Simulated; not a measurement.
## Geometry relaxation, with input and output: Ge$_{2}$H$_{5}$Cl$_{3}$O (part 1 of 2)

Ge$_{2}$H$_{5}$Cl$_{3}$O, computed with RKS PBE/def2-SVP.

The input holds or restrains some coordinates. It belongs to a series of runs on one base structure; here: pulled along the bonds that form and break, towards end A.

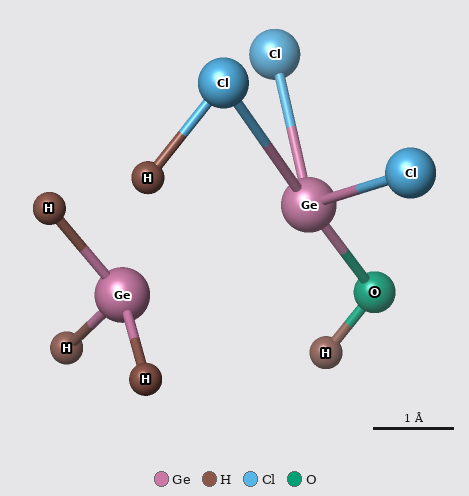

The structure as given in the input (ball-and-stick view, seen at a tilt). Sticks mark near contacts. Bond lengths as drawn: Cl–Ge 2.22 to 2.52 Å, Cl–H 1.54 Å, Ge–H 1.55 Å, Ge–O 1.77 Å and H–O 1.01 Å.

**Input**
```yaml
crystal:
  periodic: [false, false, false]
  atoms:
    - { symbol: Ge, position_ang: [0.0, 0.0, 0.0] }
    - { symbol: Ge, position_ang: [0.0, 0.0, 2.75] }
    - { symbol: H, position_ang: [-1.3958, -0.4318, 3.2674] }
    - { symbol: H, position_ang: [1.0719, -0.9929, 3.2674] }
    - { symbol: H, position_ang: [0.324, 1.4247, 3.2674] }
    - { symbol: Cl, position_ang: [2.0935, 0.0, -0.7393] }
    - { symbol: Cl, position_ang: [-1.0456, 1.8115, -0.7393] }
    - { symbol: O, position_ang: [-0.8337, -1.4443, -0.5894] }
    - { symbol: H, position_ang: [-1.2883, -1.91, 0.183] }
    - { symbol: Cl, position_ang: [1.3216, 1.9931, 0.7946] }
    - { symbol: H, position_ang: [0.8497, 1.2813, 2.0735] }
basis:
  gaussian: { orbitals: def2-SVP }
hamiltonian:
  xc: pbe
relax:
  f_tol: 0.15
  max_steps: 25
  restrain:
    - { distance: [0, 9], at: 3.42, k: 30.0 }
    - { distance: [10, 1], at: 2.75, k: 30.0 }
    - { distance: [0, 1], at: 2.4, k: 30.0 }
    - { distance: [10, 9], at: 1.37, k: 30.0 }
```

Launched with:
```bash
dft run input.yaml --threads 4 --pin off --max-ram 5120MiB --backend cpu --events-out ev --progress --plain --runs-dir out
```

**What the program printed**
```
The last accepted step is kept in [file] (removed where the run ends without a failure and the disk answers)
Engine: dft, x86_64-unknown-linux-gnu
Functional definition: PBE
  parameter kappa = 0.804
  parameter beta = 0.06672455060314922
  exchange = pbe_x(kappa = kappa, mu = beta*pi^2/3)
  correlation = pbe_c(beta = beta)
1720 factors; their error is unknown
mean field evaluation 1: about -152663.6957 eV, gradient 6.3e1 eV
mean field evaluation 2: about -152565.7850 eV, gradient 1.9e2 eV
mean field evaluation 4: about -152669.1489 eV, gradient 2.3e1 eV
mean field evaluation 8: about -152670.3757 eV, gradient 2.5e-1 eV
mean field evaluation 16: about -152670.2715 eV, gradient 1.3e-3 eV
mean field -152670.27146816 eV, -5610.5289928280 hartree, gradient 5.7e-5 eV, S^2 0.000000; 0 other end points of the search recorded, 0 dependent functions left out
the calculation of the forces begins
reference -152670.27150628 eV, -5610.5289942291 hartree; 64, 64 occupied and 93, 93 virtual orbitals, 1720 factors
relax step   1: F+E_penalty+E_count = -152670.27146816 eV  Δ(F+E_penalty+E_count) = +0.000e0 eV  max|allowed force component| = 3.555e0 eV/Å  E_restraint = 31.59300865 eV  max|allowed force component, restraints' pulls added| = 2.968e1 eV/Å  Δτ_max = 0.0000 Å  (29 SCF iters, accepted)
  distance Ge 0 - Cl 9 = 2.5200 Å
  distance H 10 - Ge 1 = 1.6797 Å
  distance Ge 0 - Ge 1 = 2.7500 Å
  distance H 10 - Cl 9 = 1.5378 Å
these checks for a lower state are left out or cut short: starts, cluster_reference, orbital_swaps, neighbouring_geometries, increment
1720 factors; their error is unknown
mean field -152671.47426621 eV, -5610.5731948414 hartree, gradient 1.8e-5 eV, S^2 0.000000; 0 other end points of the search recorded, 0 dependent functions left out
[... from here on the field's lines of each further geometry are left out, up to the last ...]
relax step   2: F+E_penalty+E_count = -152671.47426621 eV  Δ(F+E_penalty+E_count) = -1.203e0 eV  max|allowed force component| = 2.859e0 eV/Å  E_restraint = 15.50322353 eV  max|allowed force component, restraints' pulls added| = 1.966e1 eV/Å  Δτ_max = 0.1948 Å  (35 SCF iters, accepted)
relax step   3: F+E_penalty+E_count = -152671.70006967 eV  Δ(F+E_penalty+E_count) = -2.258e-1 eV  max|allowed force component| = 4.384e0 eV/Å  E_restraint = 5.79763343 eV  max|allowed force component, restraints' pulls added| = 1.100e1 eV/Å  Δτ_max = 0.1946 Å  (35 SCF iters, accepted)
relax step   4: F+E_penalty+E_count = -152672.08350914 eV  Δ(F+E_penalty+E_count) = -3.834e-1 eV  max|allowed force component| = 3.613e0 eV/Å  E_restraint = 1.24750325 eV  max|allowed force component, restraints' pulls added| = 6.157e0 eV/Å  Δτ_max = 0.1949 Å  (30 SCF iters, accepted)
relax step   5: F+E_penalty+E_count = -152673.00943950 eV  Δ(F+E_penalty+E_count) = -9.259e-1 eV  max|allowed force component| = 1.751e0 eV/Å  E_restraint = 0.13709549 eV  max|allowed force component, restraints' pulls added| = 1.900e0 eV/Å  Δτ_max = 0.1995 Å  (30 SCF iters, accepted)
relax step   6: F+E_penalty+E_count = -152673.37212271 eV  Δ(F+E_penalty+E_count) = -3.627e-1 eV  max|allowed force component| = 7.020e-1 eV/Å  E_restraint = 0.04758218 eV  max|allowed force component, restraints' pulls added| = 5.918e-1 eV/Å  Δτ_max = 0.1943 Å  (29 SCF iters, accepted)
relax step   7: F+E_penalty+E_count = -152673.44726494 eV  Δ(F+E_penalty+E_count) = -7.514e-2 eV  max|allowed force component| = 8.963e-1 eV/Å  E_restraint = 0.02303927 eV  max|allowed force component, restraints' pulls added| = 3.506e-1 eV/Å  Δτ_max = 0.2000 Å  (32 SCF iters, accepted)
relax step   8: F+E_penalty+E_count = -152673.38578660 eV  Δ(F+E_penalty+E_count) = +6.148e-2 eV  max|allowed force component| = 1.701e0 eV/Å  E_restraint = 0.02025333 eV  max|allowed force component, restraints' pulls added| = 2.145e0 eV/Å  Δτ_max = 0.1987 Å  (32 SCF iters, rejected (line search))
relax step   9: F+E_penalty+E_count = -152673.47719709 eV  Δ(F+E_penalty+E_count) = -2.993e-2 eV  max|allowed force component| = 9.142e-1 eV/Å  E_restraint = 0.01698387 eV  max|allowed force component, restraints' pulls added| = 2.992e-1 eV/Å  Δτ_max = 0.0993 Å  (28 SCF iters, accepted)
relax step  10: F+E_penalty+E_count = -152673.49853782 eV  Δ(F+E_penalty+E_count) = -2.134e-2 eV  max|allowed force component| = 8.927e-1 eV/Å  E_restraint = 0.01635894 eV  max|allowed force component, restraints' pulls added| = 1.627e-1 eV/Å  Δτ_max = 0.1000 Å  (29 SCF iters, accepted)
relax step  11: F+E_penalty+E_count = -152673.51282258 eV  Δ(F+E_penalty+E_count) = -1.428e-2 eV  max|allowed force component| = 8.850e-1 eV/Å  E_restraint = 0.01687316 eV  max|allowed force component, restraints' pulls added| = 8.654e-2 eV/Å  Δτ_max = 0.1067 Å  (28 SCF iters, accepted)
relax step  12: F+E_penalty+E_count = -152673.46517960 eV  Δ(F+E_penalty+E_count) = +4.764e-2 eV  max|allowed force component| = 1.537e0 eV/Å  E_restraint = 0.00477807 eV  max|allowed force component, restraints' pulls added| = 1.537e0 eV/Å  Δτ_max = 0.1911 Å  (31 SCF iters, rejected (line search))
relax step  13: F+E_penalty+E_count = -152673.51971185 eV  Δ(F+E_penalty+E_count) = -6.889e-3 eV  max|allowed force component| = 8.932e-1 eV/Å  E_restraint = 0.01274656 eV  max|allowed force component, restraints' pulls added| = 2.439e-1 eV/Å  Δτ_max = 0.0928 Å  (28 SCF iters, accepted)
relax step  14: F+E_penalty+E_count = -152673.53300137 eV  Δ(F+E_penalty+E_count) = -1.329e-2 eV  max|allowed force component| = 8.076e-1 eV/Å  E_restraint = 0.01613526 eV  max|allowed force component, restraints' pulls added| = 1.038e-1 eV/Å  Δτ_max = 0.1000 Å  (28 SCF iters, accepted)
relax step  15: F+E_penalty+E_count = -152673.54113234 eV  Δ(F+E_penalty+E_count) = -8.131e-3 eV  max|allowed force component| = 7.850e-1 eV/Å  E_restraint = 0.01734013 eV  max|allowed force component, restraints' pulls added| = 5.037e-1 eV/Å  Δτ_max = 0.1434 Å  (28 SCF iters, accepted)
relax step  16: F+E_penalty+E_count = -152673.53376800 eV  Δ(F+E_penalty+E_count) = +7.364e-3 eV  max|allowed force component| = 9.134e-1 eV/Å  E_restraint = 0.01111465 eV  max|allowed force component, restraints' pulls added| = 7.994e-1 eV/Å  Δτ_max = 0.1216 Å  (29 SCF iters, rejected (line search))
relax step  17: F+E_penalty+E_count = -152673.54922498 eV  Δ(F+E_penalty+E_count) = -8.093e-3 eV  max|allowed force component| = 7.587e-1 eV/Å  E_restraint = 0.01793091 eV  max|allowed force component, restraints' pulls added| = 2.215e-1 eV/Å  Δτ_max = 0.0608 Å  (25 SCF iters, accepted)
relax step  18: F+E_penalty+E_count = -152673.55275038 eV  Δ(F+E_penalty+E_count) = -3.525e-3 eV  max|allowed force component| = 8.171e-1 eV/Å  E_restraint = 0.01516018 eV  max|allowed force component, restraints' pulls added| = 1.734e-1 eV/Å  Δτ_max = 0.0968 Å  (28 SCF iters, accepted)
relax step  19: F+E_penalty+E_count = -152673.55543356 eV  Δ(F+E_penalty+E_count) = -2.683e-3 eV  max|allowed force component| = 8.320e-1 eV/Å  E_restraint = 0.01554488 eV  max|allowed force component, restraints' pulls added| = 7.340e-1 eV/Å  Δτ_max = 0.1438 Å  (29 SCF iters, accepted)
relax step  20: F+E_penalty+E_count = -152673.58228520 eV  Δ(F+E_penalty+E_count) = -2.685e-2 eV  max|allowed force component| = 7.583e-1 eV/Å  E_restraint = 0.01966362 eV  max|allowed force component, restraints' pulls added| = 4.557e-1 eV/Å  Δτ_max = 0.2000 Å  (31 SCF iters, accepted)
relax step  21: F+E_penalty+E_count = -152673.60927031 eV  Δ(F+E_penalty+E_count) = -2.699e-2 eV  max|allowed force component| = 8.255e-1 eV/Å  E_restraint = 0.01853642 eV  max|allowed force component, restraints' pulls added| = 2.675e-1 eV/Å  Δτ_max = 0.2000 Å  (31 SCF iters, accepted)
relax step  22: F+E_penalty+E_count = -152673.64364738 eV  Δ(F+E_penalty+E_count) = -3.438e-2 eV  max|allowed force component| = 8.088e-1 eV/Å  E_restraint = 0.01958018 eV  max|allowed force component, restraints' pulls added| = 1.276e-1 eV/Å  Δτ_max = 0.2000 Å  (31 SCF iters, accepted)
relax step  23: F+E_penalty+E_count = -152673.50281755 eV  Δ(F+E_penalty+E_count) = +1.408e-1 eV  max|allowed force component| = 3.141e0 eV/Å  E_restraint = 0.02003187 eV  max|allowed force component, restraints' pulls added| = 3.141e0 eV/Å  Δτ_max = 0.1961 Å  (31 SCF iters, rejected (line search))
the calculation of the forces begins
reference -152673.64607824 eV, -5610.6530074613 hartree; 64, 64 occupied and 93, 93 virtual orbitals, 1720 factors
relax step  24: F+E_penalty+E_count = -152673.64603910 eV  Δ(F+E_penalty+E_count) = -2.392e-3 eV  max|allowed force component| = 8.666e-1 eV/Å  E_restraint = 0.01755138 eV  max|allowed force component, restraints' pulls added| = 1.416e-1 eV/Å  Δτ_max = 0.0639 Å  (25 SCF iters, accepted)
  distance Ge 0 - Cl 9 = 3.4282 Å
  distance H 10 - Ge 1 = 2.7547 Å
  distance Ge 0 - Ge 1 = 2.4116 Å
  distance H 10 - Cl 9 = 1.3392 Å
1720 factors; their error is unknown
mean field evaluation 192: about -152673.6460 eV, gradient 5.6e-5 eV
```

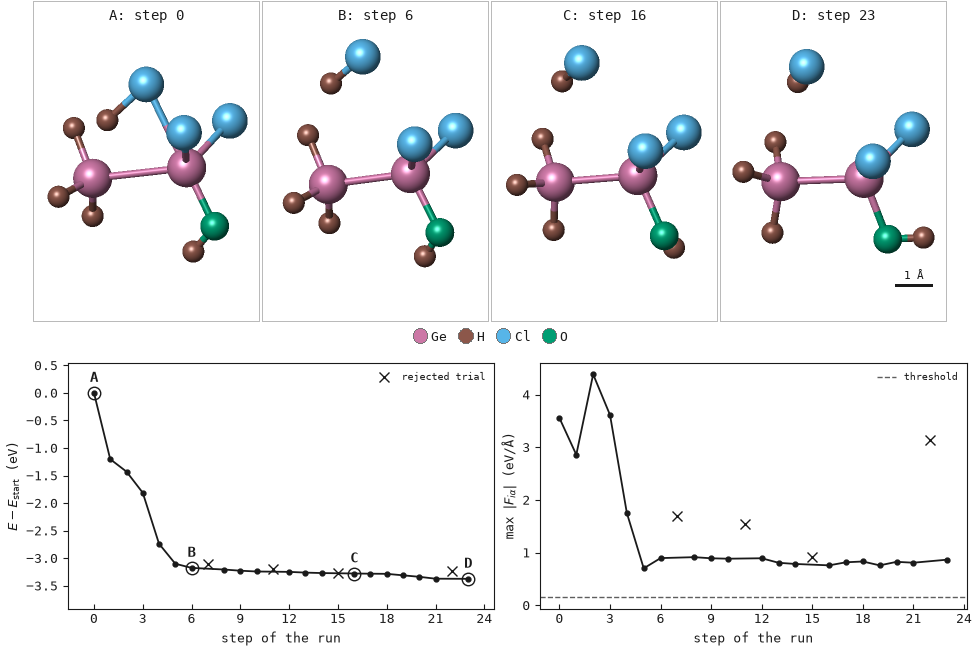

Frames of the restrained relaxation (ball-and-stick view, seen at a tilt) above the curves, on which the letters mark them (the first geometry is step 0 here and step 1 in the log).

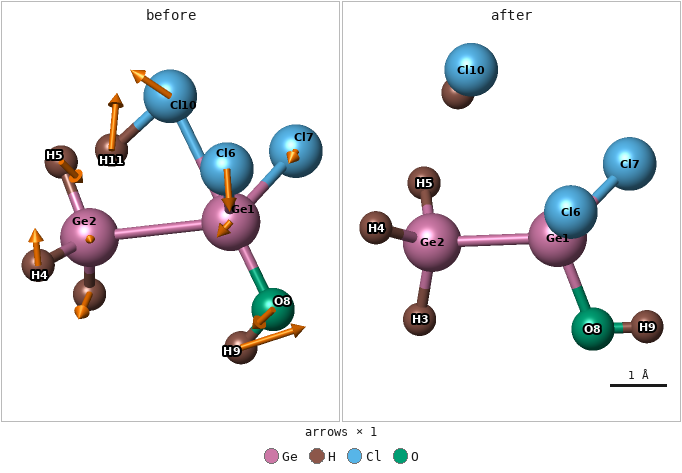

Before (left) and after (right) the restrained relaxation, at one scale (ball-and-stick view, seen at a tilt). The orange arrows give the displacements, at true length. Over 23 geometry steps the energy falls by 3.375 eV. Largest force component: 3.6 eV/Å at the start, 0.87 eV/Å at the end. The line search rejected the trial steps at points 7, 11, 15, 22 (counted from 0) and went back. The largest move after the best rigid fit is that of H9, 1.24 Å. By element the largest moves are H 1.24 Å, Cl 0.91 Å, O 0.68 Å, Ge 0.39 Å. Distances before and after: Ge1–Cl10 2.520 → 3.428 Å, Ge1–Ge2 2.750 → 2.412 Å, Cl10–H11 1.538 → 1.339 Å, Ge1–Cl6 2.220 → 2.180 Å. Bonds break: Ge1–Cl10 (2.52 → 3.43 Å). Among the angles that change: Ge2–Ge1–Cl6 109.5° → 116.0°, Ge2–Ge1–O8 109.5° → 104.6°, Ge2–Ge1–Cl7 109.5° → 113.9°. (Atoms are counted from 1 in the order of the input.)

```
mean field -152673.64603910 eV, -5610.6530060227 hartree, gradient 6.8e-5 eV, S^2 0.000000; 1 other end points of the search recorded, 0 dependent functions left out
the calculation of the forces begins
reference -152673.64607824 eV, -5610.6530074613 hartree; 64, 64 occupied and 93, 93 virtual orbitals, 1720 factors
Total energy: -152673.64607824 eV, -5610.6530074613 hartree
Atom 0 at    -0.085448    -0.252076     0.284415 Å, force    -0.190899    -0.218864    -0.303369 eV/Å
Atom 1 at     0.101432    -0.147235     2.686491 Å, force    -0.002094    -0.097440     0.397865 eV/Å
Atom 2 at    -0.909053    -1.152701     3.293630 Å, force     0.004589    -0.008985    -0.026610 eV/Å
Atom 3 at     1.539182    -0.448449     3.159053 Å, force    -0.004600    -0.003977     0.000270 eV/Å
Atom 4 at    -0.314575     1.282987     3.133265 Å, force    -0.007650     0.003252     0.011925 eV/Å
Atom 5 at     1.751301    -0.703784    -0.799728 Å, force    -0.011782     0.021889    -0.020656 eV/Å
Atom 6 at    -0.997772     1.528045    -0.612932 Å, force     0.032372    -0.028587     0.008658 eV/Å
Atom 7 at    -1.239108    -1.593481    -0.021476 Å, force    -0.013066     0.141622    -0.050615 eV/Å
Atom 8 at    -1.665088    -1.456407    -0.891022 Å, force     0.005303    -0.104086    -0.018845 eV/Å
Atom 9 at     2.010537     2.271831     1.278932 Å, force    -0.678762     0.275737     0.588998 eV/Å
Atom 10 at     0.905892     2.402870     2.024671 Å, force     0.866590     0.019439    -0.587620 eV/Å
Dipole moment:    -0.212820     0.061275     0.392734 e Å
```

**Trajectory as extended XYZ (Å, eV, eV/Å), 20 of the 24 frames kept, from step=1 to step=24**
```
11
Properties=species:S:1:pos:R:3:forces:R:3 step=1 energy=-152670.27147
Ge    0.0000    0.0000    0.0000    0.4444   0.7780   1.0489
Ge    0.0000    0.0000    2.7500   -1.4005  -2.9666  -0.6018
H    -1.3958   -0.4318    3.2674   -0.0264   0.1659   0.1729
H     1.0719   -0.9929    3.2674    0.0266   0.1392   0.0873
H     0.3240    1.4247    3.2674   -0.0372   0.2621   0.4472
Cl    2.0935    0.0000   -0.7393   -0.0923  -2.2903  -1.4582
Cl   -1.0456    1.8115   -0.7393   -0.9915  -0.8263  -0.6271
O    -0.8337   -1.4443   -0.5894   -0.8964  -1.2145   0.7192
H    -1.2883   -1.9100    0.1830    0.6228   0.6692  -1.1238
Cl    1.3216    1.9931    0.7946    0.8479   2.4263   3.5552
H     0.8497    1.2813    2.0735    1.5026   2.8570  -2.2199
11
Properties=species:S:1:pos:R:3:forces:R:3 step=2 energy=-152671.47427
Ge   -0.0589   -0.0876    0.0392    1.8179   2.8589   0.9778
Ge   -0.0807   -0.1275    2.7357    1.2997   0.8372  -1.1004
H    -1.4088   -0.4359    3.2735   -1.4249  -0.4171   0.6460
H     1.0726   -0.9954    3.2691    0.0023  -0.2186   0.0455
H     0.3189    1.4087    3.2644   -0.4513  -1.1763  -0.2925
Cl    2.0834   -0.0183   -0.7467   -0.9848  -1.5947  -0.5553
Cl   -1.0509    1.7979   -0.7415   -0.3790  -1.2432  -0.0799
O    -0.8488   -1.4692   -0.5946   -1.3200  -2.0703  -0.1289
H    -1.2882   -1.9109    0.1781    0.1671   0.0843  -0.7434
Cl    1.4131    2.1384    0.8634    0.4024   1.2118   2.5166
H     0.9456    1.4313    1.9946    0.8706   1.7281  -1.2853
11
Properties=species:S:1:pos:R:3:forces:R:3 step=3 energy=-152671.70007
Ge   -0.1102   -0.1649    0.0898    2.7787   4.3842   0.6061
Ge   -0.1415   -0.2365    2.6960    2.6362   2.3872  -0.8120
H    -1.4357   -0.4457    3.2840   -2.0334  -0.5973   0.8801
H     1.0713   -1.0010    3.2681   -0.1466  -0.3687  -0.0581
H     0.3096    1.3824    3.2540   -0.6908  -1.7979  -0.6417
Cl    2.0625   -0.0327   -0.7450   -1.4476  -1.2368   0.0396
Cl   -1.0499    1.7776   -0.7366   -0.0582  -1.5106   0.3249
O    -0.8669   -1.4989   -0.6019   -1.4997  -2.5336  -0.9081
H    -1.2922   -1.9180    0.1718   -0.3057  -0.5114  -0.3276
Cl    1.5037    2.2791    0.9100    0.5283   1.1655   0.9963
H     1.0466    1.5902    1.9451    0.2388   0.6193  -0.0995
```

Time and hardware: the PBE/def2-SVP relaxation behind this (11 atoms in its input) took 29 s on 4 threads of Intel Xeon 6975P-C (Granite Rapids), with a peak memory of 0.29 GiB. The host was shared, so the time is rough. The program was a development build.
